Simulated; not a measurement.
**Molecular dynamics, with input and output: BH₃Cl (part 1 of 4)**

BH₃Cl, multiplicity 2, computed with UKS PBE/def2-SVP.

It belongs to a series of runs on one base structure; here: dynamics from the highest image of the converged band.

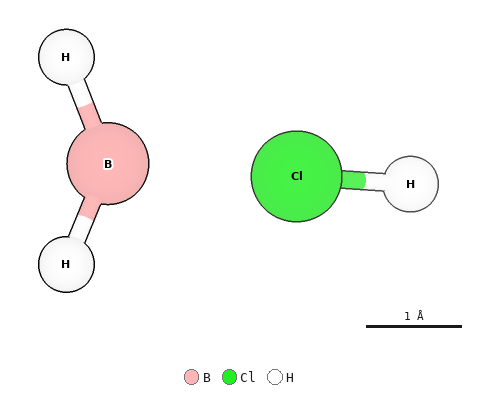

**Figure 1.** The input geometry (ball-and-stick view, seen at a tilt). Bond lengths as drawn: B–H 1.21 Å and Cl–H 1.41 Å.

Input file:
```yaml
crystal:
  periodic: [false, false, false]
  atoms:
    - { symbol: B, position_ang: [0.0, 0.0, -0.070376] }
    - { symbol: Cl, position_ang: [0.0, -1.0e-06, 2.263487] }
    - { symbol: H, position_ang: [1.097397, 0.0, -0.582664] }
    - { symbol: H, position_ang: [-1.097397, 0.0, -0.582664] }
    - { symbol: H, position_ang: [0.0, 0.0, 3.672218] }
magnetization:
  spin_polarized: true
  initial_magnetization: 1
basis:
  gaussian: { orbitals: def2-SVP }
hamiltonian:
  xc: pbe
md:
  timestep: 0.5
  n_steps: 200
  ensemble: nve
  temperature: 100.0
  initial_velocities: maxwell_boltzmann
  seed: 2585
```

Run as:
```bash
dft run input.yaml --threads 1 --pin off --max-ram 2048MiB --backend cpu --events-out ev --progress --plain --runs-dir out
```

What the program printed:
```
Engine: dft, aarch64-unknown-linux-gnu
Functional definition: PBE
  parameter kappa = 0.804
  parameter beta = 0.06672455060314922
  exchange = pbe_x(kappa = kappa, mu = beta*pi^2/3)
  correlation = pbe_c(beta = beta)
523 factors; their error is unknown
mean field evaluation 1: about -13232.2886 eV, gradient 9.8e0 eV
mean field evaluation 2: about -13231.9063 eV, gradient 1.2e1 eV
mean field evaluation 4: about -13233.1788 eV, gradient 5.8e-1 eV
mean field evaluation 8: about -13233.1812 eV, gradient 1.2e-2 eV
mean field evaluation 16: about -13233.1606 eV, gradient 4.8e-5 eV
mean field evaluation 32: about -13231.9070 eV, gradient 6.0e0 eV
mean field -13233.16060803 eV, -486.3096825868 hartree, gradient 2.5e-5 eV, S^2 0.756247; 4 other end points of the search recorded, 0 dependent functions left out
the calculation of the forces begins
reference -13233.16064043 eV, -486.3096837773 hartree; 13, 12 occupied and 34, 35 virtual orbitals, 523 factors
md step     0: t =     0.00 fs  T =   100.0 K  F+E_penalty+E_count = -13233.16060803 eV  E_kin = 0.038778 eV  conserved = -13233.12183003 eV  (82 SCF iters)
these checks for a lower state are left out or cut short: starts, cluster_reference, orbital_swaps, neighbouring_geometries, increment
523 factors; their error is unknown
mean field -13233.15958024 eV, -486.3096448162 hartree, gradient 2.7e-5 eV, S^2 0.756162; 0 other end points of the search recorded, 0 dependent functions left out
the calculation of the forces begins
reference -13233.15961260 eV, -486.3096460053 hartree; 13, 12 occupied and 34, 35 virtual orbitals, 523 factors
md step     1: t =     0.50 fs  T =    97.4 K  F+E_penalty+E_count = -13233.15958024 eV  E_kin = 0.037765 eV  conserved = -13233.12181491 eV  (28 SCF iters)
[... from here on the SCF iterations and repeated set-up lines of each step are left out, up to the last step ...]
md step     2: t =     1.00 fs  T =    90.2 K  F+E_penalty+E_count = -13233.15676893 eV  E_kin = 0.034989 eV  conserved = -13233.12177976 eV  (27 SCF iters)
md step     3: t =     1.50 fs  T =    79.9 K  F+E_penalty+E_count = -13233.15272018 eV  E_kin = 0.030988 eV  conserved = -13233.12173241 eV  (28 SCF iters)
md step     4: t =     2.00 fs  T =    68.3 K  F+E_penalty+E_count = -13233.14817689 eV  E_kin = 0.026495 eV  conserved = -13233.12168212 eV  (28 SCF iters)
md step     5: t =     2.50 fs  T =    57.5 K  F+E_penalty+E_count = -13233.14393216 eV  E_kin = 0.022294 eV  conserved = -13233.12163786 eV  (29 SCF iters)
md step     6: t =     3.00 fs  T =    49.2 K  F+E_penalty+E_count = -13233.14068588 eV  E_kin = 0.019079 eV  conserved = -13233.12160702 eV  (29 SCF iters)
md step     7: t =     3.50 fs  T =    44.7 K  F+E_penalty+E_count = -13233.13892635 eV  E_kin = 0.017332 eV  conserved = -13233.12159447 eV  (29 SCF iters)
md step     8: t =     4.00 fs  T =    44.5 K  F+E_penalty+E_count = -13233.13885173 eV  E_kin = 0.017250 eV  conserved = -13233.12160208 eV  (29 SCF iters)
md step     9: t =     4.50 fs  T =    48.3 K  F+E_penalty+E_count = -13233.14034076 eV  E_kin = 0.018712 eV  conserved = -13233.12162837 eV  (29 SCF iters)
md step    10: t =     5.00 fs  T =    54.9 K  F+E_penalty+E_count = -13233.14297706 eV  E_kin = 0.021308 eV  conserved = -13233.12166863 eV  (29 SCF iters)
md step    11: t =     5.50 fs  T =    62.9 K  F+E_penalty+E_count = -13233.14612556 eV  E_kin = 0.024410 eV  conserved = -13233.12171534 eV  (29 SCF iters)
md step    12: t =     6.00 fs  T =    70.4 K  F+E_penalty+E_count = -13233.14905311 eV  E_kin = 0.027294 eV  conserved = -13233.12175907 eV  (29 SCF iters)
md step    13: t =     6.50 fs  T =    75.5 K  F+E_penalty+E_count = -13233.15107746 eV  E_kin = 0.029287 eV  conserved = -13233.12179037 eV  (32 SCF iters)
md step    14: t =     7.00 fs  T =    77.1 K  F+E_penalty+E_count = -13233.15171779 eV  E_kin = 0.029916 eV  conserved = -13233.12180132 eV  (31 SCF iters)
md step    15: t =     7.50 fs  T =    74.9 K  F+E_penalty+E_count = -13233.15081610 eV  E_kin = 0.029028 eV  conserved = -13233.12178809 eV  (31 SCF iters)
md step    16: t =     8.00 fs  T =    69.2 K  F+E_penalty+E_count = -13233.14859405 eV  E_kin = 0.026842 eV  conserved = -13233.12175250 eV  (32 SCF iters)
md step    17: t =     8.50 fs  T =    61.7 K  F+E_penalty+E_count = -13233.14562048 eV  E_kin = 0.023918 eV  conserved = -13233.12170250 eV  (32 SCF iters)
md step    18: t =     9.00 fs  T =    54.2 K  F+E_penalty+E_count = -13233.14268476 eV  E_kin = 0.021034 eV  conserved = -13233.12165064 eV  (32 SCF iters)
md step    19: t =     9.50 fs  T =    49.0 K  F+E_penalty+E_count = -13233.14060016 eV  E_kin = 0.018989 eV  conserved = -13233.12161074 eV  (29 SCF iters)
md step    20: t =    10.00 fs  T =    47.4 K  F+E_penalty+E_count = -13233.13998911 eV  E_kin = 0.018395 eV  conserved = -13233.12159369 eV  (29 SCF iters)
md step    21: t =    10.50 fs  T =    50.3 K  F+E_penalty+E_count = -13233.14111505 eV  E_kin = 0.019511 eV  conserved = -13233.12160372 eV  (29 SCF iters)
md step    22: t =    11.00 fs  T =    57.2 K  F+E_penalty+E_count = -13233.14381575 eV  E_kin = 0.022178 eV  conserved = -13233.12163753 eV  (28 SCF iters)
md step    23: t =    11.50 fs  T =    66.7 K  F+E_penalty+E_count = -13233.14755762 eV  E_kin = 0.025873 eV  conserved = -13233.12168485 eV  (29 SCF iters)
md step    24: t =    12.00 fs  T =    77.0 K  F+E_penalty+E_count = -13233.15159303 eV  E_kin = 0.029860 eV  conserved = -13233.12173257 eV  (29 SCF iters)
md step    25: t =    12.50 fs  T =    86.1 K  F+E_penalty+E_count = -13233.15516552 eV  E_kin = 0.033397 eV  conserved = -13233.12176824 eV  (28 SCF iters)
md step    26: t =    13.00 fs  T =    92.6 K  F+E_penalty+E_count = -13233.15770248 eV  E_kin = 0.035919 eV  conserved = -13233.12178395 eV  (28 SCF iters)
md step    27: t =    13.50 fs  T =    95.8 K  F+E_penalty+E_count = -13233.15894275 eV  E_kin = 0.037165 eV  conserved = -13233.12177730 eV  (27 SCF iters)
md step    28: t =    14.00 fs  T =    96.0 K  F+E_penalty+E_count = -13233.15897727 eV  E_kin = 0.037226 eV  conserved = -13233.12175119 eV  (27 SCF iters)
md step    29: t =    14.50 fs  T =    94.1 K  F+E_penalty+E_count = -13233.15820609 eV  E_kin = 0.036494 eV  conserved = -13233.12171251 eV  (28 SCF iters)
md step    30: t =    15.00 fs  T =    91.7 K  F+E_penalty+E_count = -13233.15723338 eV  E_kin = 0.035564 eV  conserved = -13233.12166975 eV  (28 SCF iters)
md step    31: t =    15.50 fs  T =    90.5 K  F+E_penalty+E_count = -13233.15673307 eV  E_kin = 0.035102 eV  conserved = -13233.12163139 eV  (27 SCF iters)
md step    32: t =    16.00 fs  T =    92.1 K  F+E_penalty+E_count = -13233.15731294 eV  E_kin = 0.035708 eV  conserved = -13233.12160449 eV  (28 SCF iters)
md step    33: t =    16.50 fs  T =    97.5 K  F+E_penalty+E_count = -13233.15940100 eV  E_kin = 0.037807 eV  conserved = -13233.12159376 eV  (27 SCF iters)
md step    34: t =    17.00 fs  T =   107.2 K  F+E_penalty+E_count = -13233.16316926 eV  E_kin = 0.041568 eV  conserved = -13233.12160104 eV  (26 SCF iters)
md step    35: t =    17.50 fs  T =   120.9 K  F+E_penalty+E_count = -13233.16850344 eV  E_kin = 0.046878 eV  conserved = -13233.12162515 eV  (26 SCF iters)
md step    36: t =    18.00 fs  T =   137.6 K  F+E_penalty+E_count = -13233.17502154 eV  E_kin = 0.053359 eV  conserved = -13233.12166206 eV  (26 SCF iters)
md step    37: t =    18.50 fs  T =   155.8 K  F+E_penalty+E_count = -13233.18213964 eV  E_kin = 0.060435 eV  conserved = -13233.12170513 eV  (26 SCF iters)
md step    38: t =    19.00 fs  T =   173.9 K  F+E_penalty+E_count = -13233.18917797 eV  E_kin = 0.067432 eV  conserved = -13233.12174604 eV  (26 SCF iters)
md step    39: t =    19.50 fs  T =   190.1 K  F+E_penalty+E_count = -13233.19549427 eV  E_kin = 0.073718 eV  conserved = -13233.12177597 eV  (27 SCF iters)
md step    40: t =    20.00 fs  T =   203.3 K  F+E_penalty+E_count = -13233.20062376 eV  E_kin = 0.078836 eV  conserved = -13233.12178737 eV  (27 SCF iters)
md step    41: t =    20.50 fs  T =   213.1 K  F+E_penalty+E_count = -13233.20439800 eV  E_kin = 0.082622 eV  conserved = -13233.12177562 eV  (27 SCF iters)
md step    42: t =    21.00 fs  T =   219.9 K  F+E_penalty+E_count = -13233.20701295 eV  E_kin = 0.085272 eV  conserved = -13233.12174123 eV  (27 SCF iters)
md step    43: t =    21.50 fs  T =   225.2 K  F+E_penalty+E_count = -13233.20901893 eV  E_kin = 0.087329 eV  conserved = -13233.12169039 eV  (27 SCF iters)
md step    44: t =    22.00 fs  T =   231.0 K  F+E_penalty+E_count = -13233.21122232 eV  E_kin = 0.089588 eV  conserved = -13233.12163399 eV  (27 SCF iters)
md step    45: t =    22.50 fs  T =   239.6 K  F+E_penalty+E_count = -13233.21451324 eV  E_kin = 0.092928 eV  conserved = -13233.12158549 eV  (26 SCF iters)
md step    46: t =    23.00 fs  T =   253.0 K  F+E_penalty+E_count = -13233.21965755 eV  E_kin = 0.098101 eV  conserved = -13233.12155655 eV  (26 SCF iters)
md step    47: t =    23.50 fs  T =   272.2 K  F+E_penalty+E_count = -13233.22711356 eV  E_kin = 0.105559 eV  conserved = -13233.12155415 eV  (26 SCF iters)
md step    48: t =    24.00 fs  T =   297.5 K  F+E_penalty+E_count = -13233.23692647 eV  E_kin = 0.115349 eV  conserved = -13233.12157791 eV  (26 SCF iters)
md step    49: t =    24.50 fs  T =   327.8 K  F+E_penalty+E_count = -13233.24873487 eV  E_kin = 0.127114 eV  conserved = -13233.12162054 eV  (27 SCF iters)
md step    50: t =    25.00 fs  T =   361.6 K  F+E_penalty+E_count = -13233.26188428 eV  E_kin = 0.140214 eV  conserved = -13233.12167026 eV  (27 SCF iters)
md step    51: t =    25.50 fs  T =   396.9 K  F+E_penalty+E_count = -13233.27560967 eV  E_kin = 0.153895 eV  conserved = -13233.12171461 eV  (27 SCF iters)
md step    52: t =    26.00 fs  T =   431.9 K  F+E_penalty+E_count = -13233.28923014 eV  E_kin = 0.167486 eV  conserved = -13233.12174384 eV  (27 SCF iters)
md step    53: t =    26.50 fs  T =   465.6 K  F+E_penalty+E_count = -13233.30230290 eV  E_kin = 0.180550 eV  conserved = -13233.12175300 eV  (27 SCF iters)
md step    54: t =    27.00 fs  T =   497.6 K  F+E_penalty+E_count = -13233.31470328 eV  E_kin = 0.192961 eV  conserved = -13233.12174239 eV  (27 SCF iters)
md step    55: t =    27.50 fs  T =   528.4 K  F+E_penalty+E_count = -13233.32662272 eV  E_kin = 0.204906 eV  conserved = -13233.12171659 eV  (27 SCF iters)
md step    56: t =    28.00 fs  T =   559.1 K  F+E_penalty+E_count = -13233.33849835 eV  E_kin = 0.216816 eV  conserved = -13233.12168285 eV  (40 SCF iters)
md step    57: t =    28.50 fs  T =   591.2 K  F+E_penalty+E_count = -13233.35089918 eV  E_kin = 0.229250 eV  conserved = -13233.12164897 eV  (27 SCF iters)
md step    58: t =    29.00 fs  T =   626.1 K  F+E_penalty+E_count = -13233.36439871 eV  E_kin = 0.242776 eV  conserved = -13233.12162293 eV  (27 SCF iters)
md step    59: t =    29.50 fs  T =   664.9 K  F+E_penalty+E_count = -13233.37945399 eV  E_kin = 0.257844 eV  conserved = -13233.12160981 eV  (27 SCF iters)
md step    60: t =    30.00 fs  T =   708.4 K  F+E_penalty+E_count = -13233.39631585 eV  E_kin = 0.274703 eV  conserved = -13233.12161316 eV  (27 SCF iters)
md step    61: t =    30.50 fs  T =   756.5 K  F+E_penalty+E_count = -13233.41497469 eV  E_kin = 0.293341 eV  conserved = -13233.12163348 eV  (27 SCF iters)
md step    62: t =    31.00 fs  T =   808.4 K  F+E_penalty+E_count = -13233.43515207 eV  E_kin = 0.313484 eV  conserved = -13233.12166829 eV  (27 SCF iters)
md step    63: t =    31.50 fs  T =   862.9 K  F+E_penalty+E_count = -13233.45633825 eV  E_kin = 0.334626 eV  conserved = -13233.12171272 eV  (27 SCF iters)
md step    64: t =    32.00 fs  T =   918.3 K  F+E_penalty+E_count = -13233.47787155 eV  E_kin = 0.356112 eV  conserved = -13233.12175972 eV  (27 SCF iters)
md step    65: t =    32.50 fs  T =   972.8 K  F+E_penalty+E_count = -13233.49905167 eV  E_kin = 0.377251 eV  conserved = -13233.12180102 eV  (27 SCF iters)
md step    66: t =    33.00 fs  T =  1024.9 K  F+E_penalty+E_count = -13233.51927126 eV  E_kin = 0.397443 eV  conserved = -13233.12182868 eV  (26 SCF iters)
md step    67: t =    33.50 fs  T =  1073.6 K  F+E_penalty+E_count = -13233.53814214 eV  E_kin = 0.416306 eV  conserved = -13233.12183653 eV  (27 SCF iters)
md step    68: t =    34.00 fs  T =  1118.6 K  F+E_penalty+E_count = -13233.55558914 eV  E_kin = 0.433767 eV  conserved = -13233.12182250 eV  (26 SCF iters)
md step    69: t =    34.50 fs  T =  1160.7 K  F+E_penalty+E_count = -13233.57188199 eV  E_kin = 0.450093 eV  conserved = -13233.12178948 eV  (26 SCF iters)
md step    70: t =    35.00 fs  T =  1201.3 K  F+E_penalty+E_count = -13233.58758787 eV  E_kin = 0.465842 eV  conserved = -13233.12174560 eV  (26 SCF iters)
md step    71: t =    35.50 fs  T =  1242.3 K  F+E_penalty+E_count = -13233.60344373 eV  E_kin = 0.481741 eV  conserved = -13233.12170259 eV  (27 SCF iters)
md step    72: t =    36.00 fs  T =  1285.5 K  F+E_penalty+E_count = -13233.62017372 eV  E_kin = 0.498501 eV  conserved = -13233.12167260 eV  (27 SCF iters)
md step    73: t =    36.50 fs  T =  1332.3 K  F+E_penalty+E_count = -13233.63829895 eV  E_kin = 0.516634 eV  conserved = -13233.12166489 eV  (27 SCF iters)
md step    74: t =    37.00 fs  T =  1383.0 K  F+E_penalty+E_count = -13233.65799414 eV  E_kin = 0.536311 eV  conserved = -13233.12168276 eV  (27 SCF iters)
md step    75: t =    37.50 fs  T =  1437.2 K  F+E_penalty+E_count = -13233.67903537 eV  E_kin = 0.557313 eV  conserved = -13233.12172260 eV  (26 SCF iters)
md step    76: t =    38.00 fs  T =  1493.3 K  F+E_penalty+E_count = -13233.70085348 eV  E_kin = 0.579078 eV  conserved = -13233.12177540 eV  (26 SCF iters)
md step    77: t =    38.50 fs  T =  1549.4 K  F+E_penalty+E_count = -13233.72267216 eV  E_kin = 0.600842 eV  conserved = -13233.12182971 eV  (26 SCF iters)
md step    78: t =    39.00 fs  T =  1603.5 K  F+E_penalty+E_count = -13233.74368537 eV  E_kin = 0.621811 eV  conserved = -13233.12187485 eV  (27 SCF iters)
md step    79: t =    39.50 fs  T =  1653.8 K  F+E_penalty+E_count = -13233.76322224 eV  E_kin = 0.641318 eV  conserved = -13233.12190420 eV  (28 SCF iters)
md step    80: t =    40.00 fs  T =  1699.3 K  F+E_penalty+E_count = -13233.78085547 eV  E_kin = 0.658940 eV  conserved = -13233.12191575 eV  (27 SCF iters)
md step    81: t =    40.50 fs  T =  1739.4 K  F+E_penalty+E_count = -13233.79643526 eV  E_kin = 0.674523 eV  conserved = -13233.12191214 eV  (28 SCF iters)
md step    82: t =    41.00 fs  T =  1774.6 K  F+E_penalty+E_count = -13233.81005068 eV  E_kin = 0.688151 eV  conserved = -13233.12189935 eV  (27 SCF iters)
md step    83: t =    41.50 fs  T =  1805.3 K  F+E_penalty+E_count = -13233.82193883 eV  E_kin = 0.700054 eV  conserved = -13233.12188486 eV  (27 SCF iters)
md step    84: t =    42.00 fs  T =  1832.2 K  F+E_penalty+E_count = -13233.83236864 eV  E_kin = 0.710492 eV  conserved = -13233.12187620 eV  (28 SCF iters)
md step    85: t =    42.50 fs  T =  1855.8 K  F+E_penalty+E_count = -13233.84152453 eV  E_kin = 0.719646 eV  conserved = -13233.12187894 eV  (27 SCF iters)
md step    86: t =    43.00 fs  T =  1876.1 K  F+E_penalty+E_count = -13233.84941478 eV  E_kin = 0.727518 eV  conserved = -13233.12189667 eV  (29 SCF iters)
md step    87: t =    43.50 fs  T =  1892.5 K  F+E_penalty+E_count = -13233.85581516 eV  E_kin = 0.733885 eV  conserved = -13233.12193017 eV  (28 SCF iters)
md step    88: t =    44.00 fs  T =  1903.9 K  F+E_penalty+E_count = -13233.86025648 eV  E_kin = 0.738279 eV  conserved = -13233.12197709 eV  (28 SCF iters)
md step    89: t =    44.50 fs  T =  1908.4 K  F+E_penalty+E_count = -13233.86205988 eV  E_kin = 0.740027 eV  conserved = -13233.12203280 eV  (27 SCF iters)
md step    90: t =    45.00 fs  T =  1904.0 K  F+E_penalty+E_count = -13233.86041511 eV  E_kin = 0.738325 eV  conserved = -13233.12208980 eV  (28 SCF iters)
md step    91: t =    45.50 fs  T =  1888.6 K  F+E_penalty+E_count = -13233.85449648 eV  E_kin = 0.732357 eV  conserved = -13233.12213939 eV  (28 SCF iters)
md step    92: t =    46.00 fs  T =  1860.4 K  F+E_penalty+E_count = -13233.84359880 eV  E_kin = 0.721426 eV  conserved = -13233.12217288 eV  (27 SCF iters)
md step    93: t =    46.50 fs  T =  1818.3 K  F+E_penalty+E_count = -13233.82727275 eV  E_kin = 0.705090 eV  conserved = -13233.12218298 eV  (27 SCF iters)
md step    94: t =    47.00 fs  T =  1762.0 K  F+E_penalty+E_count = -13233.80543401 eV  E_kin = 0.683268 eV  conserved = -13233.12216606 eV  (28 SCF iters)
md step    95: t =    47.50 fs  T =  1692.4 K  F+E_penalty+E_count = -13233.77841745 eV  E_kin = 0.656295 eV  conserved = -13233.12212269 eV  (28 SCF iters)
md step    96: t =    48.00 fs  T =  1611.5 K  F+E_penalty+E_count = -13233.74696159 eV  E_kin = 0.624903 eV  conserved = -13233.12205852 eV  (28 SCF iters)
md step    97: t =    48.50 fs  T =  1521.8 K  F+E_penalty+E_count = -13233.71211826 eV  E_kin = 0.590135 eV  conserved = -13233.12198288 eV  (28 SCF iters)
md step    98: t =    49.00 fs  T =  1426.6 K  F+E_penalty+E_count = -13233.67510751 eV  E_kin = 0.553202 eV  conserved = -13233.12190588 eV  (28 SCF iters)
md step    99: t =    49.50 fs  T =  1328.9 K  F+E_penalty+E_count = -13233.63715835 eV  E_kin = 0.515322 eV  conserved = -13233.12183586 eV  (27 SCF iters)
md step   100: t =    50.00 fs  T =  1231.6 K  F+E_penalty+E_count = -13233.59938189 eV  E_kin = 0.477606 eV  conserved = -13233.12177628 eV  (28 SCF iters)
md step   101: t =    50.50 fs  T =  1137.2 K  F+E_penalty+E_count = -13233.56271915 eV  E_kin = 0.440994 eV  conserved = -13233.12172496 eV  (27 SCF iters)
md step   102: t =    51.00 fs  T =  1047.8 K  F+E_penalty+E_count = -13233.52797680 eV  E_kin = 0.406302 eV  conserved = -13233.12167522 eV  (27 SCF iters)
md step   103: t =    51.50 fs  T =   965.3 K  F+E_penalty+E_count = -13233.49593243 eV  E_kin = 0.374314 eV  conserved = -13233.12161872 eV  (28 SCF iters)
md step   104: t =    52.00 fs  T =   892.0 K  F+E_penalty+E_count = -13233.46746582 eV  E_kin = 0.345917 eV  conserved = -13233.12154915 eV  (28 SCF iters)
md step   105: t =    52.50 fs  T =   830.9 K  F+E_penalty+E_count = -13233.44366215 eV  E_kin = 0.322197 eV  conserved = -13233.12146493 eV  (28 SCF iters)
md step   106: t =    53.00 fs  T =   785.2 K  F+E_penalty+E_count = -13233.42584403 eV  E_kin = 0.304473 eV  conserved = -13233.12137087 eV  (27 SCF iters)
md step   107: t =    53.50 fs  T =   758.8 K  F+E_penalty+E_count = -13233.41551078 eV  E_kin = 0.294234 eV  conserved = -13233.12127660 eV  (54 SCF iters)
md step   108: t =    54.00 fs  T =   755.6 K  F+E_penalty+E_count = -13233.41419566 eV  E_kin = 0.293000 eV  conserved = -13233.12119587 eV  (30 SCF iters)
md step   109: t =    54.50 fs  T =   779.1 K  F+E_penalty+E_count = -13233.42326447 eV  E_kin = 0.302121 eV  conserved = -13233.12114323 eV  (30 SCF iters)
md step   110: t =    55.00 fs  T =   831.8 K  F+E_penalty+E_count = -13233.44369563 eV  E_kin = 0.322564 eV  conserved = -13233.12113210 eV  (31 SCF iters)
md step   111: t =    55.50 fs  T =   914.7 K  F+E_penalty+E_count = -13233.47587545 eV  E_kin = 0.354702 eV  conserved = -13233.12117326 eV  (30 SCF iters)
```

Cost: the PBE/def2-SVP dynamics run behind this (5 atoms in its input) needed 3.8 min of wall time on one thread of Arm Neoverse V1, with a peak memory of 0.099 GiB. The host was shared, so the time is rough. The program was a development build.
